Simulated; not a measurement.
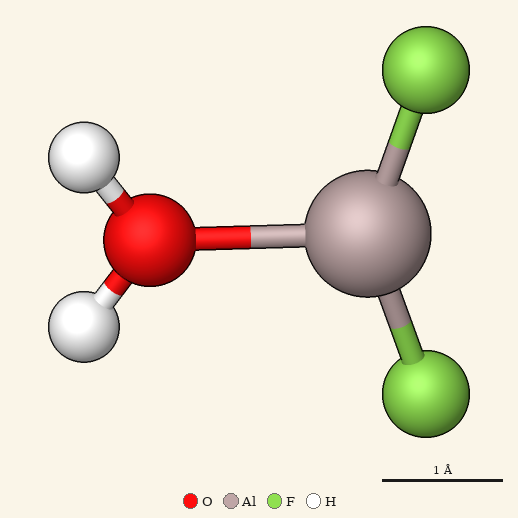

The species has charge +1 and is a spin singlet. The computed structure is the end point of a PBE0-D4/def2-TZVP optimisation. No frequency run is at hand to confirm it as a minimum.

**Give the formula.**

AlF2H2O(+), 6 atoms: 1 aluminium, 2 fluorine, 2 hydrogen and 1 oxygen.

**Count the bonded pairs by element.**

2 Al–F, 2 O–H, 1 Al–O.

**What is the point group of this geometry?**

C2v.

**Give a SMILES string for it.**

[OH2+][Al]([F])[F]

**How many atoms are distinct by symmetry?**

4: 1 O, 1 Al, 2 F, 2 H.

Timing: the PBE0-D4/def2-TZVP relaxation behind this (6 atoms in its input) took 23 s of wall time on 2 threads of Arm Neoverse V1. The host was shared, so the time is rough. The program was a development build.
